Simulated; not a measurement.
# GaH3C2: from a guess to a relaxed structure, part 3 of 3

The task: take a trial cell of GaH3C2 to zero force and stress.

DFT PBE, scalar-relativistic, plane waves, PAW.

**6. Full relaxation**

The end of the coarse run is made exact in the group found at a tolerance of 0.06 Å and reduced to its primitive cell.

input.yaml reads:

```yaml
crystal:
  lattice:
    - [4.6293242331, 0.0, 0.0]
    - [-2.3146621166, 4.0091123882, 0.0]
    - [0.0, 0.0, 2.218041673]
  atoms:
    - { symbol: Ga, position: [0.0, 0.0, 0.0] }
    - { symbol: H, position: [0.5, 0.0, 0.5] }
    - { symbol: H, position: [0.5, 0.5, 0.5] }
    - { symbol: H, position: [0.0, 0.5, 0.5] }
    - { symbol: C, position: [0.3333333333, 0.6666666667, 0.0] }
    - { symbol: C, position: [0.6666666667, 0.3333333333, 0.0] }
basis:
  ecutwfc: 420
kpoints:
  mp_grid: { grid: [12, 12, 16] }
hamiltonian:
  xc: pbe
scf:
  occupations: { method: gaussian, width: 0.1 }
output:
  forces: true
  stress: true
  eigenvalues: true
  write_density: true
  write_potential: true
  elf: true
  volumetric_format: npy
relax:
  adjacent_minimum: "off"
  f_tol: 0.01
  max_steps: 80
  cell: { stress_tol: 0.05 }
```

Launch:

```console
dft run input.yaml --threads 1 --pin off --max-ram 2048MiB --backend cpu --events-out ev --progress --plain --runs-dir out
```

Standard output:

```text
Warning: RAYON_NUM_THREADS=1 ignored (pool sized by the plan → 1); use --threads N
Engine: dft, x86_64-unknown-linux-gnu
Pseudopotentials: kind: paw
Pseudopotential: Ga, paw, valence charge 13, recommended cutoff 420 eV (normal), Ga.paw
Pseudopotential: H, paw, valence charge 1, recommended cutoff 420 eV (normal), H.paw
Pseudopotential: C, paw, valence charge 4, recommended cutoff 420 eV (normal), C.paw
Functional definition: PBE
  parameter kappa = 0.804
  parameter beta = 0.06672455060314922
  exchange = pbe_x(kappa = kappa, mu = beta*pi^2/3)
  correlation = pbe_c(beta = beta)
Crystal: 6 atoms, lattice volume = 41.166 Å³
Basis set: ecut = 420 eV, 817 PW (Γ), exchange–correlation on 64×64×30 points (8 copies of the dense FFT grid, shifted against one another)
Bands: 18, of which v1, the nominal top of the filled ones, is band 12 counted from 1 (11 counted from 0)
Symmetry: 24 space group operations
Space group: P6/mmm (ITA 191), of the structure as read, at distance tolerance 3.5e-5 Å
k-points: 171 of 2304
Non-local potential: Ga, projectors of the file, l = 0: 2, l = 1: 2, l = 2: 3, l = 3: 1
Non-local potential: H, projectors of the file, l = 0: 2, l = 1: 1
Non-local potential: C, projectors of the file, l = 0: 2, l = 1: 2, l = 2: 1
PAW form: soft (Blöchl's): semilocal exchange-correlation on the pseudo side does not see the compensation charge
PAW one-centre angular grid: Ga, 590 points (default); XC on 64 Gauss nodes
PAW one-centre angular grid: H, 110 points (default); XC on 64 Gauss nodes
PAW one-centre angular grid: C, 110 points (default); XC on 64 Gauss nodes
Initial density: superposition of atomic densities (neutral atoms: chi_scale 0, normalization atom), corrected by the library's trained network
Initial wavefunctions: pseudopotential atomic-orbital guess
Functional: x = pbe(κ = 0.804, μ = 0.2195149727645171), c = pbe(β = 0.06672455060314922)
SCF iter   1: F=—  HF=-4321.051067 eV  |F-HF|=—  |Δ(HF+E_count)|=         —  Δρ=5.89e-3  dr2=1.16e-2  ethr=1.77e-3  ⟨swp⟩=4.5  Hψ=13294  notcnv=0
preconditioner: auto → none  [metal: Δε(μ)=0.007 eV  Ē_g=13.800 eV  σ=0.100 eV  W_gap=0.04  n_scr=6 (ndim 8)  ℏωp=28.4 eV  f_vac=0.000  D(μ)=1.55/eV (n_scr^D=6)  sad-step TF]
SCF iter   2: F=—  HF=-4321.052689 eV  |F-HF|=—  |Δ(HF+E_count)|=   1.62e-3  Δρ=3.92e-3  dr2=5.52e-3  ethr=4.85e-5  ⟨swp⟩=1.0  Hψ=4446  notcnv=0
SCF iter   3: F=—  HF=-4321.052650 eV  |F-HF|=—  |Δ(HF+E_count)|=   3.82e-5  Δρ=1.11e-3  dr2=3.64e-4  ethr=2.30e-5  ⟨swp⟩=2.6  Hψ=4944  notcnv=0  defer=1
SCF iter   4: F=—  HF=-4321.052273 eV  |F-HF|=—  |Δ(HF+E_count)|=   3.77e-4  Δρ=3.34e-4  dr2=1.64e-5  ethr=1.51e-6  ⟨swp⟩=2.0  Hψ=4784  notcnv=0  defer=1
SCF iter   5: F=—  HF=-4321.052346 eV  |F-HF|=—  |Δ(HF+E_count)|=   7.28e-5  Δρ=4.07e-5  dr2=4.67e-7  ethr=6.82e-8  ⟨swp⟩=2.0  Hψ=4803  notcnv=0  defer=1
SCF iter   6: F=-4321.052346 eV  HF=-4321.052346 eV  |F-HF|=1.36e-8  |Δ(HF+E_count)|=   3.80e-8  Δρ=7.10e-6  dr2=2.62e-8  ethr=4.17e-10  ⟨swp⟩=10.2  Hψ=20952  notcnv=0
SCF 1 converged in 6 iterations: F = -4321.052346 eV  dr2 = 2.62e-8
  Residual-converged pass: ⟨swp⟩=1.0  Hψ=3764  notcnv=0  max |occ|·‖R‖ = 7.0e-9 eV (tolerance 1.0e-8 eV)  dr2=2.62e-8  dr2_onsite=1.09e-8  max |Δocc| = 4.3e-10
relax step   1: F+E_penalty+E_count = -4321.05234588 eV  Δ(F+E_penalty+E_count) = +0.000e0 eV  max|allowed force component| = 1.696e-17 eV/Å  Δτ_max = 0.0000 Å  P = +1.437 GPa  Ω = 41.166 Å³  (6 SCF iters, dr2 threshold 1.00e-7 eV, accepted)
Crystal: 6 atoms, lattice volume = 41.515 Å³
Initial density: handed on by an earlier stage of this run
Initial wavefunctions: those handed on with the density
iter 1 solved again at ethr=6.31e-7 eV; its pass at ethr=3.10e-3 eV (dr2=1.51e-4 eV) is discarded
SCF iter   1: F=—  HF=-4321.054200 eV  |F-HF|=—  |Δ(HF+E_count)|=         —  Δρ=6.37e-4  dr2=1.49e-4  ethr=6.31e-7  ⟨swp⟩=2.0  Hψ=17006  notcnv=0
preconditioner: auto → none  [metal: Δε(μ)=0.012 eV  Ē_g=13.799 eV  σ=0.100 eV  W_gap=0.07  n_scr=6 (ndim 8)  ℏωp=28.2 eV  f_vac=0.000  D(μ)=1.59/eV (n_scr^D=6)]
SCF iter   2: F=—  HF=-4321.054187 eV  |F-HF|=—  |Δ(HF+E_count)|=   1.25e-5  Δρ=2.63e-4  dr2=2.27e-5  ethr=6.20e-7  ⟨swp⟩=1.3  Hψ=3319  notcnv=0
iter 3 did not close the SCF: its close was put off for the readings that it lacked (scf_convergence_deferred on its scf_iter line)
SCF iter   3: F=-4321.054183 eV  HF=-4321.054183 eV  |F-HF|=3.84e-7  |Δ(HF+E_count)|=   4.17e-6  Δρ=2.92e-5  dr2=2.24e-7  ethr=9.47e-8  ⟨swp⟩=2.5  Hψ=4970  notcnv=0
iter 4 did not close the SCF: its close was put off for the readings that it lacked (scf_convergence_deferred on its scf_iter line)
SCF iter   4: F=-4321.054183 eV  HF=-4321.054183 eV  |F-HF|=1.56e-8  |Δ(HF+E_count)|=   1.00e-7  Δρ=1.48e-5  dr2=4.28e-8  ethr=9.34e-10  ⟨swp⟩=2.0  Hψ=5041  notcnv=0
iter 5 did not close the SCF: its close was put off for the readings that it lacked (scf_convergence_deferred on its scf_iter line)
SCF iter   5: F=-4321.054183 eV  HF=-4321.054183 eV  |F-HF|=8.84e-10  |Δ(HF+E_count)|=   9.58e-9  Δρ=3.17e-6  dr2=1.49e-9  ethr=1.78e-10  ⟨swp⟩=2.3  Hψ=4957  notcnv=0
SCF iter   6: F=-4321.054183 eV  HF=-4321.054183 eV  |F-HF|=1.27e-11  |Δ(HF+E_count)|=   1.39e-9  Δρ=4.20e-7  dr2=5.21e-11  ethr=6.21e-12  ⟨swp⟩=4.0  Hψ=13793  notcnv=0
SCF 2 converged in 6 iterations: F = -4321.054183 eV  dr2 = 5.21e-11
relax step   2: F+E_penalty+E_count = -4321.05418316 eV  Δ(F+E_penalty+E_count) = -1.837e-3 eV  max|allowed force component| = 2.043e-17 eV/Å  Δτ_max = 0.0000 Å  P = +0.318 GPa  Ω = 41.515 Å³  energy of the carried Pulay correction = -7.962e-4 eV  (6 SCF iters, dr2 threshold 6.00e-7 eV, accepted)
Crystal: 6 atoms, lattice volume = 41.571 Å³
iter 1 solved again at ethr=1.88e-7 eV; its pass at ethr=3.10e-3 eV (dr2=4.51e-5 eV) is discarded
SCF iter   1: F=—  HF=-4321.054450 eV  |F-HF|=—  |Δ(HF+E_count)|=         —  Δρ=3.83e-4  dr2=5.02e-5  ethr=1.88e-7  ⟨swp⟩=2.0  Hψ=16602  notcnv=0
preconditioner: auto → none  [metal: Δε(μ)=0.007 eV  Ē_g=13.781 eV  σ=0.100 eV  W_gap=0.04  n_scr=6 (ndim 8)  ℏωp=28.2 eV  f_vac=0.000  D(μ)=1.67/eV (n_scr^D=6)]
SCF iter   2: F=—  HF=-4321.054457 eV  |F-HF|=—  |Δ(HF+E_count)|=   7.20e-6  Δρ=1.56e-4  dr2=7.94e-6  ethr=1.88e-7  ⟨swp⟩=1.5  Hψ=3536  notcnv=0
iter 3 did not close the SCF: its close was put off for the readings that it lacked (scf_convergence_deferred on its scf_iter line)
SCF iter   3: F=-4321.054455 eV  HF=-4321.054455 eV  |F-HF|=1.99e-7  |Δ(HF+E_count)|=   2.05e-6  Δρ=2.66e-5  dr2=1.67e-7  ethr=3.31e-8  ⟨swp⟩=2.4  Hψ=4948  notcnv=0
iter 4 did not close the SCF: its close was put off for the readings that it lacked (scf_convergence_deferred on its scf_iter line)
SCF iter   4: F=-4321.054455 eV  HF=-4321.054455 eV  |F-HF|=1.48e-8  |Δ(HF+E_count)|=   5.71e-8  Δρ=9.50e-6  dr2=2.08e-8  ethr=6.95e-10  ⟨swp⟩=2.2  Hψ=4796  notcnv=0
iter 5 did not close the SCF: its close was put off for the readings that it lacked (scf_convergence_deferred on its scf_iter line)
SCF iter   5: F=-4321.054455 eV  HF=-4321.054455 eV  |F-HF|=1.64e-10  |Δ(HF+E_count)|=   2.23e-9  Δρ=2.45e-6  dr2=1.15e-9  ethr=8.68e-11  ⟨swp⟩=2.6  Hψ=4867  notcnv=0
SCF iter   6: F=-4321.054455 eV  HF=-4321.054455 eV  |F-HF|=4.55e-12  |Δ(HF+E_count)|=  3.86e-10  Δρ=2.77e-7  dr2=1.97e-11  ethr=4.80e-12  ⟨swp⟩=3.9  Hψ=13610  notcnv=0
SCF 3 converged in 6 iterations: F = -4321.054455 eV  dr2 = 1.97e-11
relax step   3: F+E_penalty+E_count = -4321.05445467 eV  Δ(F+E_penalty+E_count) = -2.715e-4 eV  max|allowed force component| = 6.322e-17 eV/Å  Δτ_max = 0.0000 Å  P = +0.035 GPa  Ω = 41.571 Å³  energy of the carried Pulay correction = -8.932e-4 eV  (6 SCF iters, dr2 threshold 6.00e-7 eV, accepted)
Initial wavefunctions: pseudopotential atomic-orbital guess (no wavefunctions were taken with the density)
iter 1 solved again at ethr=2.68e-8 eV; its pass at ethr=3.10e-3 eV (dr2=6.43e-6 eV) is discarded
SCF iter   1: F=—  HF=-4321.055320 eV  |F-HF|=—  |Δ(HF+E_count)|=         —  Δρ=2.08e-4  dr2=4.63e-7  ethr=2.68e-8  ⟨swp⟩=3.0  Hψ=20837  notcnv=0
preconditioner: auto → none  [metal: Δε(μ)=0.007 eV  Ē_g=13.780 eV  σ=0.100 eV  W_gap=0.04  n_scr=6 (ndim 8)  ℏωp=28.2 eV  f_vac=0.000  D(μ)=1.67/eV (n_scr^D=6)]
SCF iter   2: F=—  HF=-4321.055389 eV  |F-HF|=—  |Δ(HF+E_count)|=   6.92e-5  Δρ=1.04e-4  dr2=1.19e-7  ethr=1.93e-9  ⟨swp⟩=2.0  Hψ=4987  notcnv=0
SCF iter   3: F=—  HF=-4321.055405 eV  |F-HF|=—  |Δ(HF+E_count)|=   1.54e-5  Δρ=8.42e-6  dr2=7.61e-9  ethr=4.97e-10  ⟨swp⟩=2.8  Hψ=5074  notcnv=0
SCF iter   4: F=—  HF=-4321.055405 eV  |F-HF|=—  |Δ(HF+E_count)|=   5.32e-8  Δρ=1.05e-6  dr2=1.12e-10  ethr=3.17e-11  ⟨swp⟩=2.0  Hψ=4966  notcnv=0
iter 5 did not close the SCF: its close was put off for the readings that it lacked (scf_convergence_deferred on its scf_iter line)
SCF iter   5: F=-4321.055405 eV  HF=-4321.055405 eV  |F-HF|=4.55e-12  |Δ(HF+E_count)|=  8.03e-10  Δρ=1.32e-7  dr2=2.33e-12  ethr=1.00e-12  ⟨swp⟩=2.2  Hψ=5153  notcnv=0
SCF iter   6: F=-4321.055405 eV  HF=-4321.055405 eV  |F-HF|=1.82e-12  |Δ(HF+E_count)|=  3.64e-12  Δρ=2.39e-8  dr2=4.18e-14  ethr=1.00e-12  ⟨swp⟩=3.1  Hψ=10666  notcnv=0
SCF 4 converged in 6 iterations: F = -4321.055405 eV  dr2 = 4.18e-14
relax step   4: F+E_penalty+E_count = -4321.05540493 eV  Δ(F+E_penalty+E_count) = -9.503e-4 eV  max|allowed force component| = 5.667e-17 eV/Å  Δτ_max = 0.0000 Å  P = +0.057 GPa  Ω = 41.571 Å³  stress off target by 7.63e-2 GPa  SCF on the basis re-selected at this cell (its energy is not comparable with the rows above)  (6 SCF iters)
basis re-selected at this cell: Δ(F+E_penalty+E_count) = -9.503e-4 eV, ΔP = +0.022 GPa vs the last step (what re-selecting the basis moved, of the pressure what is left beyond the Pulay correction that the steps carried, after the strain that the cell walked since its last selection, with what the two solves' SCF thresholds leave and, on support functions, any second-order correction that the steps lacked; it is no measure of the basis error at this ecutwfc). This SCF's stress stands 7.63e-2 GPa from its target on what of the cell is left free (relax.cell.stress_tol is 5.00e-2 GPa) and its largest allowed force component is 5.67e-17 eV/Å (relax.f_tol is 1.00e-2 eV/Å): not within both, so this SCF does not close the relaxation
Crystal: 6 atoms, lattice volume = 41.592 Å³
iter 1 solved again at ethr=1.16e-9 eV; its pass at ethr=3.10e-3 eV (dr2=2.79e-7 eV) is discarded
SCF iter   1: F=—  HF=-4321.055339 eV  |F-HF|=—  |Δ(HF+E_count)|=         —  Δρ=2.67e-5  dr2=2.59e-7  ethr=1.16e-9  ⟨swp⟩=2.1  Hψ=16212  notcnv=0
preconditioner: auto → none  [metal: Δε(μ)=0.007 eV  Ē_g=13.777 eV  σ=0.100 eV  W_gap=0.04  n_scr=6 (ndim 8)  ℏωp=28.2 eV  f_vac=0.000  D(μ)=1.67/eV (n_scr^D=6)]
SCF iter   2: F=—  HF=-4321.055359 eV  |F-HF|=—  |Δ(HF+E_count)|=   1.96e-5  Δρ=1.12e-5  dr2=4.03e-8  ethr=1.08e-9  ⟨swp⟩=2.2  Hψ=4381  notcnv=0
iter 3 did not close the SCF: its close was put off for the readings that it lacked (scf_convergence_deferred on its scf_iter line)
SCF iter   3: F=-4321.055359 eV  HF=-4321.055359 eV  |F-HF|=2.11e-9  |Δ(HF+E_count)|=   2.60e-9  Δρ=1.87e-6  dr2=8.19e-10  ethr=1.68e-10  ⟨swp⟩=2.3  Hψ=5122  notcnv=0
iter 4 did not close the SCF: its close was put off for the readings that it lacked (scf_convergence_deferred on its scf_iter line)
SCF iter   4: F=-4321.055359 eV  HF=-4321.055359 eV  |F-HF|=7.64e-11  |Δ(HF+E_count)|=  7.27e-10  Δρ=7.42e-7  dr2=7.67e-11  ethr=3.41e-12  ⟨swp⟩=2.0  Hψ=5051  notcnv=0
iter 5 did not close the SCF: its close was put off for the readings that it lacked (scf_convergence_deferred on its scf_iter line)
SCF iter   5: F=-4321.055359 eV  HF=-4321.055359 eV  |F-HF|=3.64e-12  |Δ(HF+E_count)|=  9.28e-11  Δρ=9.87e-8  dr2=1.25e-12  ethr=1.00e-12  ⟨swp⟩=1.8  Hψ=4491  notcnv=0
SCF iter   6: F=-4321.055359 eV  HF=-4321.055359 eV  |F-HF|=9.09e-13  |Δ(HF+E_count)|=  2.73e-12  Δρ=1.17e-8  dr2=1.56e-14  ethr=1.00e-12  ⟨swp⟩=3.0  Hψ=10702  notcnv=0
SCF 5 converged in 6 iterations: F = -4321.055359 eV  dr2 = 1.56e-14
relax step   5: F+E_penalty+E_count = -4321.05535892 eV  Δ(F+E_penalty+E_count) = +4.601e-5 eV  max|allowed force component| = 1.002e-17 eV/Å  Δτ_max = 0.0000 Å  P = -0.002 GPa  Ω = 41.592 Å³  energy of the carried Pulay correction = -4.967e-5 eV  (6 SCF iters, accepted)
iter 1 solved again at ethr=2.33e-8 eV; its pass at ethr=3.10e-3 eV (dr2=5.60e-6 eV) is discarded
SCF iter   1: F=—  HF=-4321.055376 eV  |F-HF|=—  |Δ(HF+E_count)|=         —  Δρ=1.67e-6  dr2=2.05e-10  ethr=2.33e-8  ⟨swp⟩=3.0  Hψ=20913  notcnv=0
eigensolver tolerance schedule: the retry pair's looser diagonalisation over-reported the residual by 27380.83 of it (diagonalisation noise at 0.26 of the residual, at the tolerance the schedule requests for it); recorded, not acted on — ethr = c·dr2/N_el stays at c = 1.0e-1
SCF iter   2: F=—  HF=-4321.055394 eV  |F-HF|=—  |Δ(HF+E_count)|=   1.84e-5  Δρ=9.48e-7  dr2=7.51e-11  ethr=1.00e-12  ⟨swp⟩=3.0  Hψ=6022  notcnv=0
iter 3 did not close the SCF: its close was put off for the readings that it lacked (scf_convergence_deferred on its scf_iter line)
SCF iter   3: F=-4321.055394 eV  HF=-4321.055394 eV  |F-HF|=4.00e-11  |Δ(HF+E_count)|=  1.40e-10  Δρ=4.08e-7  dr2=9.03e-12  ethr=1.00e-12  ⟨swp⟩=2.2  Hψ=4440  notcnv=0
iter 4 did not close the SCF: its close was put off for the readings that it lacked (scf_convergence_deferred on its scf_iter line)
SCF iter   4: F=-4321.055394 eV  HF=-4321.055394 eV  |F-HF|=9.09e-13  |Δ(HF+E_count)|=  4.55e-11  Δρ=4.99e-8  dr2=3.34e-13  ethr=1.00e-12  ⟨swp⟩=1.0  Hψ=3078  notcnv=0
iter 5 did not close the SCF: its close was put off for the readings that it lacked (scf_convergence_deferred on its scf_iter line)
SCF iter   5: F=-4321.055394 eV  HF=-4321.055394 eV  |F-HF|=0.00e0  |Δ(HF+E_count)|=    0.00e0  Δρ=1.41e-8  dr2=2.44e-14  ethr=1.00e-12  ⟨swp⟩=1.0  Hψ=3078  notcnv=0
iter 6 did not close the SCF: its close was put off for the readings that it lacked (scf_convergence_deferred on its scf_iter line)
SCF iter   6: F=-4321.055394 eV  HF=-4321.055394 eV  |F-HF|=9.09e-13  |Δ(HF+E_count)|=  9.09e-13  Δρ=3.08e-9  dr2=8.13e-16  ethr=1.00e-12  ⟨swp⟩=1.0  Hψ=3078  notcnv=0
SCF iter   7: F=-4321.055394 eV  HF=-4321.055394 eV  |F-HF|=0.00e0  |Δ(HF+E_count)|=  9.09e-13  Δρ=7.04e-10  dr2=6.44e-17  ethr=1.00e-12  ⟨swp⟩=2.0  Hψ=8472  notcnv=0
SCF 6 converged in 7 iterations: F = -4321.055394 eV  dr2 = 6.44e-17
relax step   6: F+E_penalty+E_count = -4321.05539422 eV  Δ(F+E_penalty+E_count) = -3.529e-5 eV  max|allowed force component| = 1.542e-17 eV/Å  Δτ_max = 0.0000 Å  P = -0.002 GPa  Ω = 41.592 Å³  stress off target by 2.97e-3 GPa  SCF on the basis re-selected at this cell (its energy is not comparable with the rows above)  (7 SCF iters)
basis re-selected at this cell: Δ(F+E_penalty+E_count) = -3.529e-5 eV, ΔP = +0.000 GPa vs the last step (what re-selecting the basis moved, of the pressure what is left beyond the Pulay correction that the steps carried, after the strain that the cell walked since its last selection, with what the two solves' SCF thresholds leave and, on support functions, any second-order correction that the steps lacked; it is no measure of the basis error at this ecutwfc). This SCF's stress stands 2.97e-3 GPa from its target on what of the cell is left free (relax.cell.stress_tol is 5.00e-2 GPa) and its largest allowed force component is 1.54e-17 eV/Å (relax.f_tol is 1.00e-2 eV/Å): within both
SCF converged after 7 iterations
Free energy (F): -4321.055394 eV
Harris-Foulkes:  -4321.055394 eV  (|F-HF|=0.00e0)
Internal energy: -4321.047024 eV  (E = F + TS)
E sigma→0 (E₀):  -4321.051209 eV
Entropy (-TS):   -0.008370 eV (-1.395 meV/atom)
Fermi energy:    8.531841 eV
--- Per-component energies (eV) ---
  E_band       = -29.232013
  E_kinetic    = 309.453274
  E_local      = -2123.161651  (includes V_loc(G=0)·N_el)
  E_nonlocal   = 481.990190
  E_hartree    = 961.692601
  E_xc         = -188.168995
  E_vxc        = -206.677719  (∫ρ·V_xc dr)
  E_paw        = -2180.693795  (= ΣΔE_a)
  E_vpaw       = -414.218814  (= ΣTr[D̂ρ^β])
  E_aug_tail   = -0.002496  (compensation charges beyond the density's cutoff)
  E_ewald      = -1582.156153
  E_smearing   = -0.008370  (= −TS)
  E_closure    = -0.000000  (closes the sum)
  Σ components = -4321.055394   (vs F -4321.055394, Δ=0.00e0)
--- Forces (eV/Å), atoms counted from 1 ---
  atom   1  Ga     0.00000000     0.00000000     0.00000000
  atom   2  H     -0.00000000     0.00000000     0.00000000
  atom   3  H      0.00000000     0.00000000     0.00000000
  atom   4  H     -0.00000000     0.00000000     0.00000000
  atom   5  C      0.00000000     0.00000000     0.00000000
  atom   6  C      0.00000000     0.00000000     0.00000000
  max |Σ_I F_I| component: 1.85e-17 eV/Å
--- Stress (GPa, compression-positive) ---
       -0.002969       0.000000       0.000000
        0.000000      -0.002969       0.000000
        0.000000       0.000000       0.000858
  P = ⅓ Tr σ = -0.0017 GPa (-0.017 kbar)
--- Band table (eV; the first three rows and the last of 171) ---
  k-point 0: bands = ["-7.1870", "-7.1861", "-6.4098", "-6.4098", "-5.9194", "-5.9194", "-1.7112", "0.9658", "0.9658", "2.5289", "5.0074", "5.0074", "13.3073", "13.3073", "13.3658", "14.3128", "15.8918", "17.5970"]
  k-point 1: bands = ["-7.1321", "-7.0792", "-6.4037", "-6.4037", "-5.9502", "-5.9502", "-1.6248", "1.0703", "1.0703", "2.6214", "5.1204", "5.1204", "12.5869", "13.3912", "13.3912", "13.9396", "16.2188", "17.4097"]
  k-point 2: bands = ["-6.9755", "-6.7590", "-6.3866", "-6.3866", "-6.0364", "-6.0364", "-1.3661", "1.3838", "1.3838", "2.9023", "5.4535", "5.4535", "10.9199", "12.9392", "13.6368", "13.6368", "16.7030", "16.8179"]
  k-point 170: bands = ["-6.6710", "-6.6710", "-6.2557", "-6.2557", "-5.6845", "0.8449", "0.8449", "1.2883", "1.2883", "5.2673", "5.5181", "8.8991", "8.8991", "9.6727", "11.3536", "12.0756", "12.4941", "12.4941"]
--- Relaxed structure (4 steps of the walk, 4 accepted, 2 SCFs on fresh bases) ---
  F+E_penalty+E_count = -4321.05539422 eV   max|allowed force component| = 1.542e-17 eV/Å   (the final SCF, on the basis selected at the relaxed cell)
  cell:  # Å, volume = 41.5921 Å³
    - [4.635508628609177, 2.8906101846951863e-11, 0.0]
    - [-2.3177543143296218, 4.0144682318230585, 0.0]
    - [0.0, 0.0, 2.235042446580615]
  atoms:
    - { symbol: Ga, position: [2.5684756257164362e-36, 1.1926302169234688e-35, 0.0] }
    - { symbol: H, position: [0.5000000000000001, 0.0, 0.5] }
    - { symbol: H, position: [0.5, 0.5, 0.5] }
    - { symbol: H, position: [-5.551115123125783e-17, 0.5000000000000001, 0.5] }
    - { symbol: C, position: [0.3333333333333333, 0.6666666666666669, 0.0] }
    - { symbol: C, position: [0.6666666666666669, 0.33333333333333337, 0.0] }
```

Run time: 34 s. Hardware: 1 thread of Intel Xeon Platinum 8375C at 2.90GHz (Ice Lake), shared host; peak memory 0.47 GiB.

Step by step:

| step | energy from step 1 (eV/cell) | largest force component (eV/Å) | pressure (GPa) | volume (Å³) |
| --- | --- | --- | --- | --- |
| 1 | 0.0000 | 0.0000 | 1.44 | 41.17 |
| 2 | -0.0018 | 0.0000 | 0.32 | 41.52 |
| 3 | -0.0021 | 0.0000 | 0.04 | 41.57 |
| 4 | -0.0031 | 0.0000 | 0.06 | 41.57 |
| 5 | -0.0030 | 0.0000 | 0.00 | 41.59 |
| 6 | -0.0030 | 0.0000 | 0.00 | 41.59 |

Step 1 is the start. Steps 4, 6 each repeat the geometry before them on a plane-wave basis chosen anew, so the energy can jump there without any move.

|  | before | after | change |
| --- | --- | --- | --- |
| a (Å) | 4.629 | 4.636 | +0.1 % |
| b (Å) | 4.629 | 4.636 | +0.1 % |
| c (Å) | 2.218 | 2.235 | +0.8 % |
| volume (Å³/atom) | 6.86 | 6.93 | +1.0 % |
| shortest distance (Å) | 1.737 | 1.743 | +0.4 % |
| space group (0.01 Å) | P6/mmm | P6/mmm | same |

The run keeps the 24 symmetry operations of the start, so it could not have lowered the symmetry.

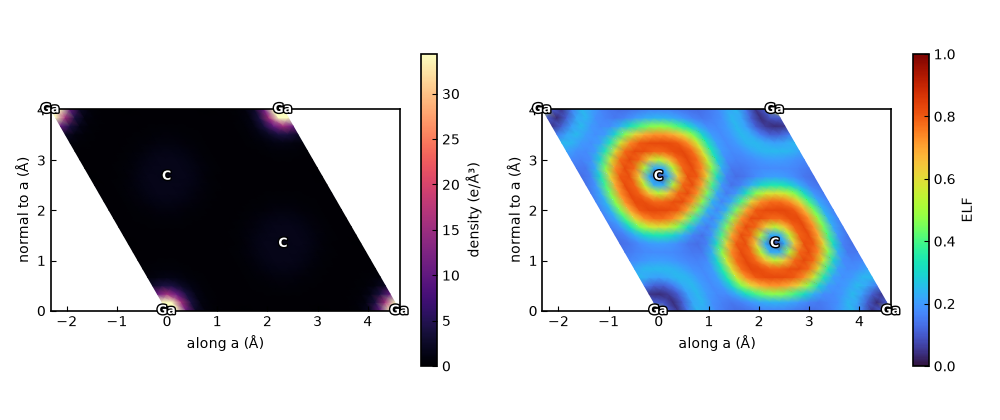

Density (left) and ELF (right) in a lattice plane of the grid's cell (edges 4.64 and 4.64 Å, at 0.000 of the third edge), which holds Ga and C. Only atoms in the plane are labelled; the density scale stops at 34.38 e/Å³. Both are smooth fields of the valence electrons: close to the nuclei they are not physical.

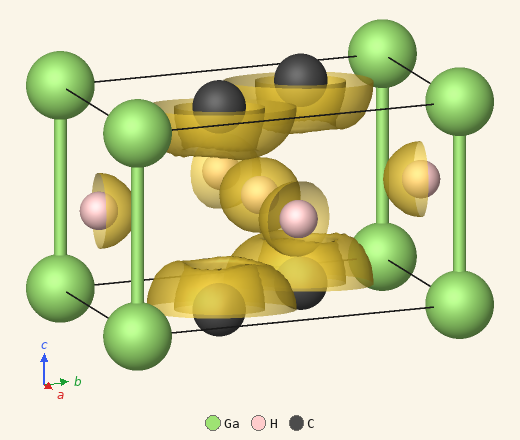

Surface of ELF = 0.77, drawn in one cell.

Outside the cores ELF peaks at 0.97 at H; 0.83 beside C, off the lines to its neighbours, 0.7 Å from C; 0.62 on the Ga–Ga line, 1.2 Å from Ga.

**7. What came out**

This closing draws on all 3 parts. Changes of volume or cell count from the first structure of part 1.

| quantity | value |
| --- | --- |
| symmetry at the end (tolerance 0.05 Å) | space group P6/mmm (No. 191) |
| conventional cell | a = 4.636 Å, b = 4.636 Å, c = 2.235 Å, α = 90.00°, β = 90.00°, γ = 120.00° |
| volume | 6.93 Å³/atom |
| energy over the elements (uncorrected; H, N, O, F and Cl as molecules) | +1.91 eV/atom |
| gap on the mesh | none (metal) |

The space group P6/mmm (No. 191) is kept, and the volume per atom shrinks by 32.3 % from the first guess. The formation energy is positive, so the separate elements lie lower. No finished test with a distortion of lower symmetry is shown, so the end may be a saddle point. Other magnetic orders were not searched.
